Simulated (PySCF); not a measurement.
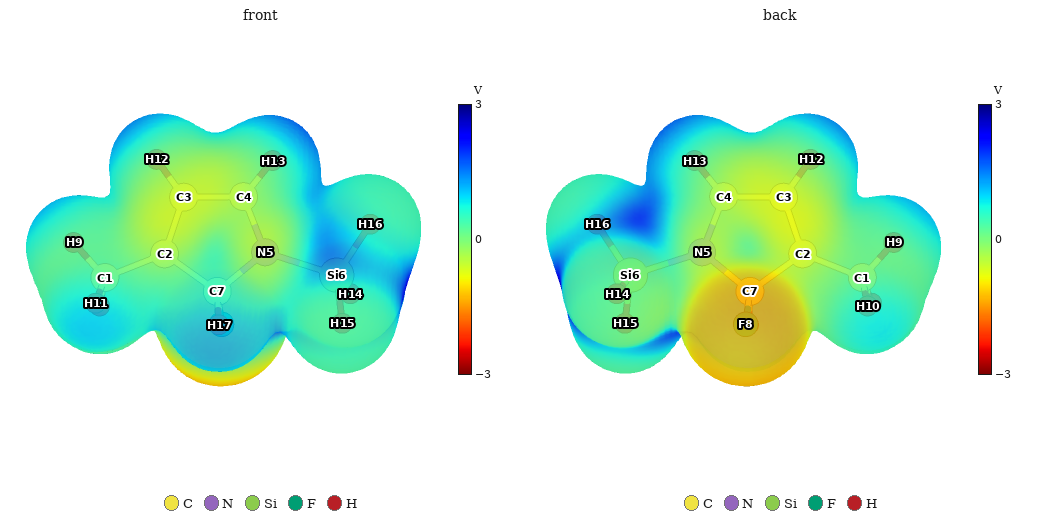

Figure. C5H9FNSi (doublet). The molecular electrostatic potential painted on the density surface at 0.004 e/bohr³, seen from the front and from behind; red is negative and blue positive.

Geometry: GFN2-xTB.

The calculation used PySCF, UKS B3LYP, pcH-1 on C F H N Si, non-relativistic, mean-field spin-orbit, GIAO.

```yaml
atoms:
  - { symbol: C, position_ang: [-2.6045, -0.5200, -0.1390] }
  - { symbol: C, position_ang: [-1.2535, 0.0586, 0.0488] }
  - { symbol: C, position_ang: [-0.8705, 1.3449, 0.3671] }
  - { symbol: C, position_ang: [0.5100, 1.4077, 0.4228] }
  - { symbol: N, position_ang: [1.0641, 0.1729, 0.1700] }
  - { symbol: Si, position_ang: [2.7382, -0.2391, -0.0630] }
  - { symbol: C, position_ang: [0.0006, -0.7316, -0.1372] }
  - { symbol: F, position_ang: [0.1346, -1.1925, -1.4675] }
  - { symbol: H, position_ang: [-3.3628, 0.2499, -0.0260] }
  - { symbol: H, position_ang: [-2.6944, -0.9652, -1.1315] }
  - { symbol: H, position_ang: [-2.7939, -1.3106, 0.5910] }
  - { symbol: H, position_ang: [-1.5329, 2.1702, 0.5461] }
  - { symbol: H, position_ang: [1.1445, 2.2423, 0.6411] }
  - { symbol: H, position_ang: [3.0761, -0.3283, -1.4841] }
  - { symbol: H, position_ang: [2.9137, -1.5320, 0.6007] }
  - { symbol: H, position_ang: [3.4568, 0.8456, 0.5994] }
  - { symbol: H, position_ang: [0.0668, -1.6606, 0.4513] }
```

Q: Where is the surface potential most negative and most positive?

A: The most negative region (about −1.4 V) lies over F8, the most positive (about +2.4 V) over Si6.

Run time: the PySCF run behind this (17 atoms in its input) took 84 s of wall time on one thread of Arm Neoverse V2, with a peak memory of 1.1 GiB. The host was shared with other jobs, which can slow a run.
